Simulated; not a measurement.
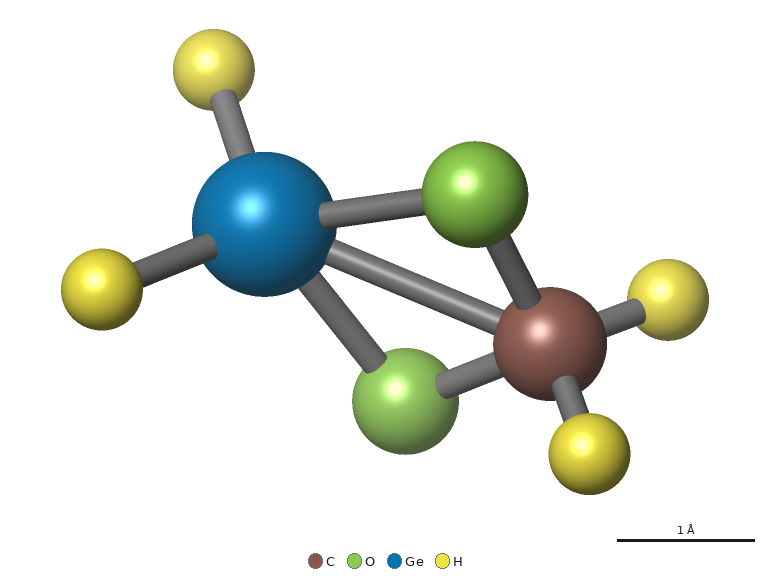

The structure as it stands in the input.

The calculation was set up as follows.

```yaml
crystal:
  periodic: [false, false, false]
  atoms:
    - {symbol: C, position_ang: [-0.418832, 1.010480, -0.240663]}
    - {symbol: O, position_ang: [0.180785, 0.570363, 0.974129]}
    - {symbol: Ge, position_ang: [0.449612, -1.043208, 0.230898]}
    - {symbol: O, position_ang: [-0.350362, -0.128929, -1.092879]}
    - {symbol: H, position_ang: [0.146576, 1.847269, -0.669121]}
    - {symbol: H, position_ang: [-1.462304, 1.303991, -0.071883]}
    - {symbol: H, position_ang: [1.918888, -1.421679, -0.018471]}
    - {symbol: H, position_ang: [-0.372261, -2.195289, 0.832088]}
basis:
  gaussian: {orbitals: def2-SVP}
hamiltonian: {xc: {name: r2SCAN}, dispersion: d3bj}
md: {timestep: 1 fs, n_steps: 30, ensemble: nvt_nose_hoover, temperature: 700, initial_velocities: maxwell_boltzmann, seed: 599}
```

It was started with:

```sh
dft run in.yaml --threads 2 --pin off --events-out ev --progress --plain --max-ram 4352MiB
```

Result (its end):

```
mean field -61699.83159035 eV, -2267.4269892975 hartree, gradient 1.5e-5 eV, S^2 0.000000; 1 other end points of the search recorded, 0 dependent functions left out
the calculation of the forces begins
reference -61699.83159957 eV, -2267.4269896363 hartree; 29, 29 occupied and 65, 65 virtual orbitals, 1027 factors
md step    30: t =    30.00 fs  T =   363.7 K  F+E_penalty+E_count = -61699.86625274 eV  E_kin = 0.282101 eV  conserved = -61699.59648670 eV  (29 SCF iters)
Total energy: -61699.86626196 eV, -2267.4282634555 hartree
Atom 0 at    -0.472572     1.024126    -0.258698 Å, force     0.070967    -0.383596     1.994202 eV/Å
Atom 1 at     0.199246     0.595530     0.940542 Å, force     0.590699    -0.252830     0.960249 eV/Å
Atom 2 at     0.446991    -1.051179     0.232348 Å, force    -0.283492    -0.368073     0.800459 eV/Å
Atom 3 at    -0.301617    -0.116010    -1.063972 Å, force    -1.085559     0.756475    -1.849982 eV/Å
Atom 4 at     0.071504     1.938733    -0.586983 Å, force    -0.529228    -0.203297    -0.561652 eV/Å
Atom 5 at    -1.530031     1.221770     0.127789 Å, force     0.611494     0.032854    -1.291368 eV/Å
Atom 6 at     1.829751    -1.565919    -0.064355 Å, force     0.679497     0.051031    -0.086538 eV/Å
Atom 7 at    -0.377827    -2.253087     0.780834 Å, force    -0.054379     0.367435     0.034630 eV/Å
Dipole moment:     0.091047    -0.253932     0.059627 e Å
```

The run converged.

The run behind this (8 atoms in its input) took 80 s on 2 threads of Arm Neoverse V2. The host was shared with other jobs. The program was a development build.
